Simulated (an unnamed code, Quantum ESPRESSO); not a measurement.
# honeycomb BeS, 1 layer in a field-effect set-up, part 2 of 8

Aim: where the induced charge goes and how the bands change when honeycomb BeS, 1 layer is doped by a gate.

Quantum ESPRESSO 7.5; plane-wave DFT, LDA, GBRV ultrasoft pseudopotentials; geometry by the unnamed code with PAW datasets.

So far. Step 2 (Relaxation with the unnamed code): Little changed from the start: no atom moved by 0.005 Å and no cell edge by 0.1 %.

### 3. Ground state: neutral sheet, no gate

The neutral sheet is the reference for densities and bands.

Level of this step: plane-wave DFT, LDA, GBRV ultrasoft pseudopotentials (Quantum ESPRESSO 7.5).

The input, g0.in:

```
&control
  prefix = 'g0'
  outdir = './out'
  pseudo_dir = './pseudo'
  calculation = 'scf'
  tprnfor = .true.
  tefield = .true.
  dipfield = .true.
/
&system
  ibrav = 0
  nat = 2
  ntyp = 2
  ecutwfc = 40
  ecutrho = 200
  occupations = 'smearing'
  smearing = 'fd'
  degauss = 0.004
  edir = 3
  emaxpos = 0.251636
  eopreg = 0.01
  eamp = 0.0
  nbnd = 11
/
&electrons
  conv_thr = 1e-07
  mixing_beta = 0.4
  electron_maxstep = 120
  mixing_mode = 'local-TF'
/
ATOMIC_SPECIES
  S   32.0600  s_lda_v1.4.uspp.F.UPF
  Be  9.0122  be_lda_v1.4.uspp.F.UPF
CELL_PARAMETERS angstrom
  3.45753112575276 0.00000000000000 -0.00000000000000
  -1.72876556287638 2.99430978927730 0.00000000000000
  -0.00000000000000 0.00000000000000 22.00000000000000
ATOMIC_POSITIONS crystal
  S   0.666666666667 0.333333333333 0.500000003812
  Be  0.333333333333 0.666666666667 0.499999996188
K_POINTS automatic
  12 12 1 0 0 0
```

On the command line:

```
$ OMP_NUM_THREADS=1 mpirun -n 2 pw.x -nk 2 -in g0.in > g0.out
```

The program printed:

```text
Program PWSCF v.7.5 starts
[citation notice left out]

     Parallel version (MPI & OpenMP), running on       2 processor cores
     Number of MPI processes:                 2
     Threads/MPI process:                     1

     MPI processes distributed on     1 nodes
[...]
Current dimensions of program PWSCF are:
     Max number of different atomic species (ntypx) = 10
     Max number of k-points (npk) =  40000
     Max angular momentum in pseudopotentials (lmaxx) =  4
     Presently no symmetry can be used with electric field

     K-points division:     npool     =       2
     Subspace diagonalization in iterative solution of the eigenvalue problem:
     a serial algorithm will be used

     G-vector sticks info
     --------------------
     sticks:   dense  smooth     PW     G-vecs:    dense   smooth      PW
     Sum         583     475    163                73477    52541   10063

     Using Slab Decomposition

     bravais-lattice index     =            0
     lattice parameter (alat)  =       6.5338  a.u.
     unit-cell volume          =    1537.0292 (a.u.)^3
     number of atoms/cell      =            2
     number of atomic types    =            2
     number of electrons       =        10.00
     number of Kohn-Sham states=           11
     kinetic-energy cutoff     =      40.0000  Ry
     charge density cutoff     =     200.0000  Ry
     scf convergence threshold =      1.0E-07
     mixing beta               =       0.4000
     number of iterations used =            8  local-TF  mixing
     Exchange-correlation=  SLA  PZ   NOGX NOGC
                           (   1   1   0   0   0   0   0)

     celldm(1)=   6.533787  celldm(2)=   0.000000  celldm(3)=   0.000000
     celldm(4)=   0.000000  celldm(5)=   0.000000  celldm(6)=   0.000000

     crystal axes: (cart. coord. in units of alat)
               a(1) = (   1.000000   0.000000  -0.000000 )
               a(2) = (  -0.500000   0.866025   0.000000 )
               a(3) = (  -0.000000   0.000000   6.362922 )

     reciprocal axes: (cart. coord. in units 2 pi/alat)
               b(1) = (  1.000000  0.577350  0.000000 )
               b(2) = ( -0.000000  1.154701 -0.000000 )
               b(3) = (  0.000000  0.000000  0.157161 )

     PseudoPot. # 1 for S  read from file:
     ./pseudo/s_lda_v1.4.uspp.F.UPF
     Pseudo is Ultrasoft + core correction, Zval =  6.0
     Generated by new atomic code, or converted to UPF format
     Using radial grid of  907 points,  6 beta functions with:
                l(1) =   0
                l(2) =   0
                l(3) =   1
                l(4) =   1
                l(5) =   2
                l(6) =   2
     Q(r) pseudized with  8 coefficients,  rinner =    1.300   1.300   1.300
                                                       1.300   1.300

     PseudoPot. # 2 for Be read from file:
     ./pseudo/be_lda_v1.4.uspp.F.UPF
     Pseudo is Ultrasoft, Zval =  4.0
     Generated by new atomic code, or converted to UPF format
     Using radial grid of  769 points,  6 beta functions with:
                l(1) =   0
                l(2) =   0
                l(3) =   0
                l(4) =   1
                l(5) =   1
                l(6) =   2
     Q(r) pseudized with 10 coefficients,  rinner =    1.000   1.000   1.000
                                                       1.000   1.000

     atomic species   valence    mass     pseudopotential
     S                 6.00    32.06000     S ( 1.00)
     Be                4.00     9.01220     Be( 1.00)

     No symmetry found

   Cartesian axes

     site n.     atom                  positions (alat units)
         1        S      tau(   1) = (   0.5000000   0.2886751   3.1814609  )
         2        Be     tau(   2) = (  -0.0000000   0.5773503   3.1814609  )

     number of k points=    74  Fermi-Dirac smearing, width (Ry)=  0.0040
                       cart. coord. in units 2pi/alat
        k(    1) = (   0.0000000   0.0000000   0.0000000), wk =   0.0138889
        k(    2) = (   0.0000000   0.0962250   0.0000000), wk =   0.0277778
        k(    3) = (   0.0000000   0.1924501   0.0000000), wk =   0.0277778
        k(    4) = (   0.0000000   0.2886751   0.0000000), wk =   0.0277778
        k(    5) = (   0.0000000   0.3849002   0.0000000), wk =   0.0277778
        k(    6) = (   0.0000000   0.4811252   0.0000000), wk =   0.0277778
        k(    7) = (   0.0000000  -0.5773503   0.0000000), wk =   0.0138889
        k(    8) = (   0.0833333   0.0481125   0.0000000), wk =   0.0277778
        k(    9) = (   0.0833333   0.1443376   0.0000000), wk =   0.0277778
        k(   10) = (   0.0833333   0.2405626   0.0000000), wk =   0.0277778
[...]
k(   74) = (  -0.5000000  -0.8660254   0.0000000), wk =   0.0138889

     Dense  grid:    73477 G-vectors     FFT dimensions: (  30,  30, 192)

     Smooth grid:    52541 G-vectors     FFT dimensions: (  27,  27, 180)

     Initial potential from superposition of free atoms

     starting charge       9.9998, renormalised to      10.0000

     negative rho (up, down):  1.097E-04 0.000E+00

     Adding external electric field

     Computed dipole along edir(3) :
        Dipole               -0.0000 Ry au,         -0.0000 Debye
        Dipole field         -0.0000 Ry au,

        Potential amp.        0.0000 Ry
        Total length         41.1582 bohr

     Starting wfcs are    9 randomized atomic wfcs +    2 random wfcs

     Self-consistent Calculation

     iteration #  1     ecut=    40.00 Ry     beta= 0.40
     Davidson diagonalization with overlap
     ethr =  1.00E-02,  avg # of iterations =  8.8

     Threshold (ethr) on eigenvalues was too large:
     Diagonalizing with lowered threshold

     Davidson diagonalization with overlap
     ethr =  7.82E-04,  avg # of iterations =  2.2

     negative rho (up, down):  3.429E-06 0.000E+00

     Adding external electric field

     Computed dipole along edir(3) :
        Dipole               -0.0396 Ry au,         -0.1006 Debye
        Dipole field         -0.0003 Ry au,

        Potential amp.        0.0266 Ry
        Total length         41.1582 bohr

     total energy              =     -52.21389226 Ry
     estimated scf accuracy    <       0.07914004 Ry

[...]
total energy              =     -52.19976856 Ry
     estimated scf accuracy    <       0.00216634 Ry

     iteration #  6     ecut=    40.00 Ry     beta= 0.40
[...]
negative rho (up, down):  5.450E-05 0.000E+00

[...]
Dipole               -0.2284 Ry au,         -0.5805 Debye
[...]
total energy              =     -52.19959603 Ry
     estimated scf accuracy    <       0.00145271 Ry

     iteration #  7     ecut=    40.00 Ry     beta= 0.40
[...]
negative rho (up, down):  4.706E-03 0.000E+00

[...]
Dipole               -0.1069 Ry au,         -0.2718 Debye
[...]
total energy              =     -52.19912489 Ry
     estimated scf accuracy    <       0.00119686 Ry

     iteration #  8     ecut=    40.00 Ry     beta= 0.40
[...]
c_bands:  1 eigenvalues not converged
[...]
negative rho (up, down):  2.477E-03 0.000E+00

[...]
Dipole               -0.0181 Ry au,         -0.0460 Debye
[...]
total energy              =     -52.19895290 Ry
     estimated scf accuracy    <       0.00039693 Ry

     iteration #  9     ecut=    40.00 Ry     beta= 0.40
[...]
c_bands:  1 eigenvalues not converged
     c_bands:  1 eigenvalues not converged
     c_bands:  1 eigenvalues not converged
     c_bands:  1 eigenvalues not converged
     c_bands:  1 eigenvalues not converged
     c_bands:  1 eigenvalues not converged
     c_bands:  1 eigenvalues not converged
     c_bands:  2 eigenvalues not converged
     c_bands:  1 eigenvalues not converged
     c_bands:  1 eigenvalues not converged
     c_bands:  1 eigenvalues not converged
[...]
negative rho (up, down):  1.990E-03 0.000E+00

[...]
Dipole               -0.0095 Ry au,         -0.0242 Debye
[...]
total energy              =     -52.19895084 Ry
     estimated scf accuracy    <       0.00010273 Ry

     iteration # 10     ecut=    40.00 Ry     beta= 0.40
[...]
c_bands:  1 eigenvalues not converged
     c_bands:  1 eigenvalues not converged
     c_bands:  1 eigenvalues not converged
[...]
negative rho (up, down):  1.975E-03 0.000E+00

[...]
Dipole               -0.0076 Ry au,         -0.0194 Debye
[...]
total energy              =     -52.19897186 Ry
     estimated scf accuracy    <       0.00004532 Ry

     iteration # 11     ecut=    40.00 Ry     beta= 0.40
[...]
negative rho (up, down):  1.224E-03 0.000E+00

[...]
Dipole               -0.0055 Ry au,         -0.0141 Debye
[...]
total energy              =     -52.19896860 Ry
     estimated scf accuracy    <       0.00001139 Ry

     iteration # 12     ecut=    40.00 Ry     beta= 0.40
[...]
negative rho (up, down):  1.016E-03 0.000E+00

[...]
Dipole               -0.0029 Ry au,         -0.0074 Debye
[...]
total energy              =     -52.19896639 Ry
     estimated scf accuracy    <       0.00000420 Ry

     iteration # 13     ecut=    40.00 Ry     beta= 0.40
[...]
c_bands:  1 eigenvalues not converged
     c_bands:  1 eigenvalues not converged
     c_bands:  1 eigenvalues not converged
[...]
negative rho (up, down):  7.924E-04 0.000E+00

[...]
Dipole               -0.0029 Ry au,         -0.0074 Debye
[...]
total energy              =     -52.19896602 Ry
     estimated scf accuracy    <       0.00000169 Ry

     iteration # 14     ecut=    40.00 Ry     beta= 0.40
[...]
negative rho (up, down):  3.851E-04 0.000E+00

[...]
Dipole               -0.0000 Ry au,         -0.0001 Debye
[...]
total energy              =     -52.19896431 Ry
     estimated scf accuracy    <       0.00000121 Ry

     iteration # 15     ecut=    40.00 Ry     beta= 0.40
[...]
c_bands:  1 eigenvalues not converged
[...]
negative rho (up, down):  1.042E-04 0.000E+00

[...]
Dipole                0.0001 Ry au,          0.0001 Debye
[...]
End of self-consistent calculation

          k = 0.0000 0.0000 0.0000 (  6647 PWs)   bands (ev):

  -102.2194 -17.3043  -7.2972  -5.7583  -5.7583  -0.2874   1.0763   1.1837
     1.2517   1.2517   1.6967

          k = 0.0000 0.0962 0.0000 (  6645 PWs)   bands (ev):

  -102.2194 -17.2493  -7.2139  -6.1179  -5.8876  -0.1198   1.1016   1.1712
     1.3463   1.5755   2.0333

          k = 0.0000 0.1925 0.0000 (  6615 PWs)   bands (ev):

  -102.2193 -17.0917  -6.9703  -6.9702  -6.2037   0.1951   1.0408   1.3894
     1.7032   2.2289   2.4709

          k = 0.0000 0.2887 0.0000 (  6577 PWs)   bands (ev):

  -102.2193 -16.8556  -7.9612  -6.5889  -6.5714   0.3044   1.1285   1.3600
     2.2900   2.3858   3.3385

          k = 0.0000 0.3849 0.0000 (  6554 PWs)   bands (ev):

  -102.2192 -16.5881  -8.8515  -6.8882  -6.1230   0.2220   0.2239   2.0780
     3.0667   3.1052   3.9977

          k = 0.0000 0.4811 0.0000 (  6534 PWs)   bands (ev):

  -102.2191 -16.3657  -9.4742  -7.0963  -5.6906  -0.5766   0.1399   3.0322
     4.0230   4.1485   4.9176

[...]
the Fermi energy is    -4.0079 ev

!    total energy              =     -52.19896603 Ry
     estimated scf accuracy    <       0.00000005 Ry
     smearing contrib. (-TS)   =      -0.00000000 Ry
     internal energy E=F+TS    =     -52.19896603 Ry

     The total energy is F=E-TS. E is the sum of the following terms:
     one-electron contribution =    -215.59398848 Ry
     hartree contribution      =     103.69488825 Ry
     xc contribution           =     -13.19476001 Ry
     ewald contribution        =      72.89489420 Ry
     electric field correction =       0.00000000 Ry

     convergence has been achieved in  15 iterations

     negative rho (up, down):  1.042E-04 0.000E+00

     Forces acting on atoms (cartesian axes, Ry/au):

     atom    1 type  1   force =    -0.00000087   -0.00000151   -0.00001603
     atom    2 type  2   force =     0.00000087    0.00000151    0.00001603

     Total force =     0.000023     Total SCF correction =     0.000243
     SCF correction compared to forces is large: reduce conv_thr to get better values

[...]
=------------------------------------------------------------------------------=
   JOB DONE.
=------------------------------------------------------------------------------=
[key lines of the parts left out:]
Dipole field          0.0000 Ry au,
```

Hardware: 2 MPI ranks of Arm Neoverse V2, shared host.

Read from the output:

| Quantity | Value |
| --- | --- |
| free energy | -710.2031 eV |
| Fermi energy | -4.008 eV |
| dipole along the normal | 2.08e-5 e·Å |
| valence top, on the run's zero | -5.193 eV |
| conduction bottom, on the run's zero | -0.8994 eV |
| gap by band count | 4.294 eV |

The run needed 15 iterations to bring the estimated error under 1e-07 Ry.

### 4. Valence density

plot_num = 0 writes the valence density.

The input, g0.rho.in:

```
&inputpp
  prefix = 'g0'
  outdir = './out'
  filplot = 'g0.rho.dat'
  plot_num = 0
/
```

On the command line:

```
$ OMP_NUM_THREADS=1 mpirun -n 2 pp.x -in g0.rho.in > g0.rho.out
```

The program printed:

```text
[banner, memory and clock lines left out]
Program POST-PROC v.7.5 starts

          URL

     ./out/g0.save/

     IMPORTANT: XC functional enforced from input :
     Exchange-correlation= PZ
                           (   1   1   0   0   0   0   0)
     Any further DFT definition will be discarded
     Please, verify this is what you really want

     negative rho (up, down):  1.042E-04 0.000E+00

     Adding external electric field

     Computed dipole along edir(3) :
        Dipole                0.0001 Ry au,          0.0001 Debye
        Dipole field          0.0000 Ry au,

        Potential amp.       -0.0000 Ry
        Total length         41.1582 bohr

     Calling punch_plot, plot_num =   0
     Writing data to file  g0.rho.dat
     Message from routine chdens:
     namelist plot not found or invalid, exiting
```

Hardware: 2 MPI ranks.

Read from the output:

* electrons by integration: 10.00 e

Mean over planes. The valence density, planar mean by z:

| z (Å) | valence density, planar mean (e/Å³) |
| --- | --- |
| 7 | 1.6e-5 |
| 8 | 3.6e-4 |
| 9 | 0.00760 |
| 10 | 0.135 |
| 11 | 0.967 |
| 12 | 0.135 |
| 13 | 0.00760 |
| 14 | 3.6e-4 |
| 15 | 1.6e-5 |

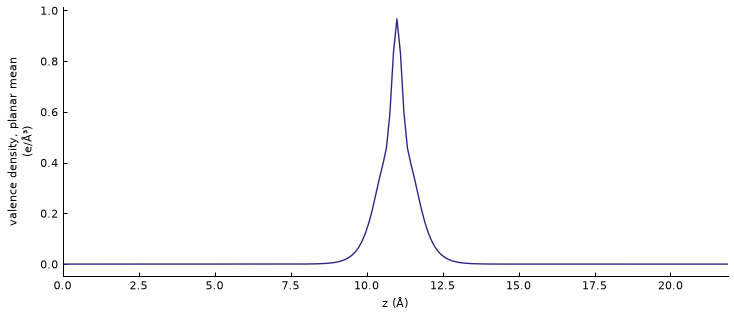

Valence density, planar mean, plotted against z.

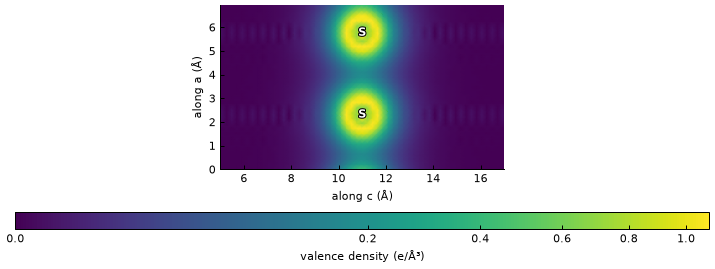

Valence density in the ca plane at fractional y = 0.333, with atoms of S within 0.2 Å of it. It is the smooth field of the valence electrons, not physical close to the nuclei. The colour scale is stretched toward low values. The far vacuum is left out of the map.

### 5. Electrostatic potential

The neutral sheet's potential is written as the reference.

The input, g0.pot.in:

```
&inputpp
  prefix = 'g0'
  outdir = './out'
  filplot = 'g0.pot.dat'
  plot_num = 11
/
```

On the command line:

```
$ OMP_NUM_THREADS=1 mpirun -n 2 pp.x -in g0.pot.in > g0.pot.out
```

(Continued in part 3 of 8.)

[Logs are printed without paths, hosts, clocks, repeated set-up lines and the standing remarks that a program may print on its own settings, such as how far it seeks lower states.]

[Hosts, paths, dates, database ids (printed as entryN), source tags and the programs' standing remarks are cut or masked in the printed files.]

[Maps of the electrostatic potential energy from the unnamed code leave out the sawtooth potential of an applied field or a dipole correction, so their vacuum need not be flat; planar profiles and work functions include it.]
